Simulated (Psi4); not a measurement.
Run report: H₂O₂, single-point calculation

- system: H₂O₂
- method: TPSSh/cc-pVTZ, RKS (Psi4 1.11)

The geometry comes from this level: PBE0-D4/def2-TZVP.

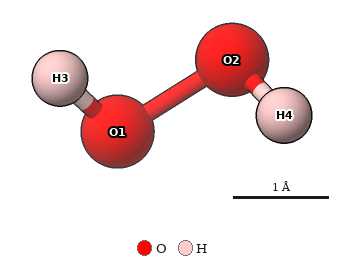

*The structure as given in the input (ball-and-stick view, seen on its broad side; atoms are numbered from 1 in the order of the input).*

Bond lengths as drawn: H–O 0.96 Å and O–O 1.43 Å.

### Input (input.in)
```
memory 1600 mb

molecule m {
  0 1
  O     -0.486800    -0.581100     0.030600
  O      0.048300     0.728400     0.206900
  H      0.186400    -1.117000     0.467400
  H      0.252100     0.969800    -0.704900
  symmetry c1
}

set {
  basis     cc-pVTZ
  reference rks
  scf_type  df
  guess     sadno
}

e_tot, wfn = energy('tpssh', return_wfn=True)
```

Machine: 1 thread of AMD EPYC (Zen 5), 16 GiB of memory available, shared host.

Command:
```bash
psi4 input.in input.out -n 1
```

### What the program printed
```
Psi4 1.11 release

   => Loading Basis Set <=

    Name: CC-PVTZ
    Role: ORBITAL
    Keyword: BASIS

         ---------------------------------------------------------
                                   SCF
                              RKS Reference
                        1 Threads,   1525 MiB Core
         ---------------------------------------------------------

  ==> Geometry <==

    Molecular point group: c1
    Full point group: C1

    Geometry (in Angstrom), charge = 0, multiplicity = 1:

       Center              X                  Y                   Z               Mass
    ------------   -----------------  -----------------  -----------------  -----------------
         O           -0.293541768720    -0.646021863298    -0.074072360157    15.994914619570
         O            0.241558231280     0.663478136702     0.102227639843    15.994914619570
         H            0.379658231280    -1.181921863298     0.362727639843     1.007825032230
         H            0.445358231280     0.904878136702    -0.809572360157     1.007825032230

  Running in c1 symmetry.

  Rotational constants: A =     10.20079  B =      0.91052  C =      0.88068 [cm^-1]
  Rotational constants: A = 305812.07922  B =  27296.64642  C =  26402.17796 [MHz]
  Nuclear repulsion =   37.283118773714371

  Charge       = 0
  Multiplicity = 1
  Electrons    = 18
  Nalpha       = 9
  Nbeta        = 9

  ==> Algorithm <==

  SCF Algorithm Type is DF.
  DIIS enabled.
  MOM disabled.
  Fractional occupation disabled.
  Guess Type is SADNO.
  Energy threshold   = 1.00e-06
  Density threshold  = 1.00e-06
  Integral threshold = 1.00e-12

  ==> Primary Basis <==

  Basis Set: CC-PVTZ
    Blend: CC-PVTZ
    Number of shells: 32
    Number of basis functions: 88
    Number of Cartesian functions: 100
    Spherical Harmonics?: true
    Max angular momentum: 3

  ==> DFT Potential <==

   => LibXC <=

    Version 7.1.2

   => Composite Functional: TPSSH <=

    TPSSh Hyb-GGA Exchange-Correlation Functional

    Deriv               =              1
    GGA                 =           TRUE
    Meta                =           TRUE

    Exchange Hybrid     =           TRUE
    MP2 Hybrid          =          FALSE

   => Exchange Functionals <=

    0.9000   Tao, Perdew, Staroverov & Scuseria

   => Exact (HF) Exchange <=

    0.1000               HF

   => Correlation Functionals <=

    1.0000   Tao, Perdew, Staroverov & Scuseria

   => LibXC Density Thresholds  <==

    XC_HYB_MGGA_XC_TPSSH:  1.00E-15

   => Molecular Quadrature <=

    Radial Scheme          =       TREUTLER
    Pruning Scheme         =           NONE
    Nuclear Scheme         =       TREUTLER

    Blocking Scheme        =         OCTREE
    BS radius alpha        =              1
    Pruning alpha          =              1
    Radial Points          =             75
    Spherical Points       =            302
    Total Points           =          87966
    Total Blocks           =            701
    Max Points             =            256
    Max Functions          =             88
    Weights Tolerance      =       1.00E-15

   => Loading Basis Set <=

    Name: (CC-PVTZ AUX)
    Role: JKFIT
    Keyword: DF_BASIS_SCF

  ==> Integral Setup <==

  DFHelper Memory: AOs need 0.015 GiB; user supplied 0.596 GiB.
  SCF_SUBTYPE=INCORE selected. In-core MEM_DF algorithm will be used.
  Using in-core AOs.

  ==> MemDFJK: Density-Fitted J/K Matrices <==

    J tasked:                   Yes
    K tasked:                   Yes
    wK tasked:                   No
    Memory [MiB]:               610
    Algorithm:                 Core
    Schwarz Cutoff:           1E-12
    Mask sparsity (%):       0.0000
    Fitting Condition:        1E-10

   => Auxiliary Basis Set <=

  Basis Set: (CC-PVTZ AUX)
    Blend: CC-PVTZ-JKFIT
    Number of shells: 70
    Number of basis functions: 218
    Number of Cartesian functions: 262
    Spherical Harmonics?: true
    Max angular momentum: 4

  Cached 100.0% of DFT collocation blocks in 0.521 [GiB].

  Minimum eigenvalue in the overlap matrix is 2.9388146360E-03.
  Reciprocal condition number of the overlap matrix is 5.8357791982E-04.
    Using symmetric orthogonalization.

  ==> Pre-Iterations <==

   -------------------------------------------------------
    Irrep   Nso     Nmo     Nalpha   Nbeta   Ndocc  Nsocc
   -------------------------------------------------------
     A         88      88       9       9       9       0
   -------------------------------------------------------
    Total      88      88       9       9       9       0
   -------------------------------------------------------

  ==> Iterations <==

                           Total Energy        Delta E     RMS |[F,P]|

   @DF-RKS iter   1:  -150.82590929952360   -1.50826e+02   1.76791e-02 ADIIS/DIIS
   @DF-RKS iter   2:  -151.50725139934448   -6.81342e-01   6.36328e-03 ADIIS/DIIS
   @DF-RKS iter   3:  -151.57006244572511   -6.28110e-02   3.71442e-03 ADIIS/DIIS
   @DF-RKS iter   4:  -151.60261095105506   -3.25485e-02   1.11698e-03 ADIIS/DIIS
   @DF-RKS iter   5:  -151.60589730748183   -3.28636e-03   7.83197e-05 DIIS
   @DF-RKS iter   6:  -151.60591104699830   -1.37395e-05   1.10838e-05 DIIS
   @DF-RKS iter   7:  -151.60591133021285   -2.83215e-07   2.33093e-06 DIIS
   @DF-RKS iter   8:  -151.60591132981887    3.93982e-10   2.34198e-06 DIIS
   @DF-RKS iter   9:  -151.60591134368738   -1.38685e-08   3.50851e-07 DIIS
  Energy and wave function converged.

  ==> Post-Iterations <==

   Electrons on quadrature grid:
      Ntotal   =   17.9999994539 ; deviation = -5.461e-07

    Orbital Energies [Eh]
    ---------------------

    Doubly Occupied:

       1A    -19.105575     2A    -19.105538     3A     -1.102300
       4A     -0.874901     5A     -0.517958     6A     -0.472182
       7A     -0.402680     8A     -0.296327     9A     -0.256215

    Virtual:

      10A      0.010069    11A      0.034497    12A      0.088044
      13A      0.380811    14A      0.389916    15A      0.492030
      16A      0.498224    17A      0.557689    18A      0.595064
      19A      0.636804    20A      0.657165    21A      0.683979
      22A      0.689686    23A      0.815183    24A      0.822319
      25A      1.058296    26A      1.080148    27A      1.284535
      28A      1.368744    29A      1.419872    30A      1.506335
      31A      1.712317    32A      1.781013    33A      1.801224
      34A      1.882174    35A      1.922078    36A      2.061292
      37A      2.127245    38A      2.221055    39A      2.520827
      40A      2.645079    41A      3.173558    42A      3.222169
      43A      3.290993    44A      3.305117    45A      3.377130
      46A      3.411721    47A      3.454786    48A      3.599422
      49A      3.649978    50A      3.707559    51A      3.710240
      52A      3.757493    53A      3.868765    54A      3.953674
      55A      4.058062    56A      4.111272    57A      4.178224
      58A      4.318585    59A      4.429996    60A      4.497077
      61A      4.822481    62A      4.864089    63A      4.981090
      64A      5.042362    65A      5.175279    66A      5.317744
      67A      5.586718    68A      5.896536    69A      5.899446
      70A      6.162486    71A      6.300175    72A      6.346245
      73A      6.360369    74A      6.406061    75A      6.421449
      76A      6.629151    77A      6.656605    78A      6.672570
      79A      6.750866    80A      6.777052    81A      6.814940
      82A      6.917648    83A      7.115187    84A      7.157045
      85A      7.548735    86A      7.684014    87A     10.567977
      88A     11.133093

    Final Occupation by Irrep:
              A
    DOCC [     9 ]
    NA   [     9 ]
    NB   [     9 ]

  @DF-RKS Final Energy:  -151.60591134368738

   => Energetics <=

    Nuclear Repulsion Energy =             37.2831187737143708
    One-Electron Energy =                -282.4505229201730572
    Two-Electron Energy =                 109.7272863283575077
    DFT Exchange-Correlation Energy =     -16.1657935255862064
    Empirical Dispersion Energy =           0.0000000000000000
    VV10 Nonlocal Energy =                  0.0000000000000000
    Total Energy =                       -151.6059113436873815

Computation Completed

Properties will be evaluated at   0.000000,   0.000000,   0.000000 [a0]

Properties computed using the SCF density matrix

 Multipole Moments:

 ------------------------------------------------------------------------------------
     Multipole            Electronic (a.u.)      Nuclear  (a.u.)        Total (a.u.)
 ------------------------------------------------------------------------------------

 L = 1.  Multiply by 2.5417464519 to convert [e a0] to [Debye]
 Dipole X            :         -0.1882121            0.7731780            0.5849659
 Dipole Y            :          0.0632202           -0.2596362           -0.1964160
 Dipole Z            :          0.1019524           -0.4187680           -0.3168156
 Magnitude           :                                                    0.6936400

 ------------------------------------------------------------------------------------

	total time  =          4 seconds =       0.07 minutes

    Psi4 run time: 0:00:04.05
```

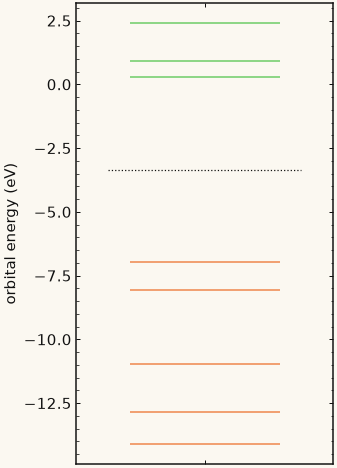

*Orbital energies near the frontier; the dotted line parts filled from empty levels, and levels within 0.02 eV of each other stand side by side.*

Highest filled −6.97 eV, lowest empty 0.27 eV, 7.24 eV apart.

### Results in brief

```tsv
quantity	value
outcome	converged
total energy	−151.605911 hartree
basis functions	88
HOMO	−6.97 eV
LUMO	0.27 eV
dipole moment	1.76 D
wall time	4.8 s
peak memory	0.76 GiB
```
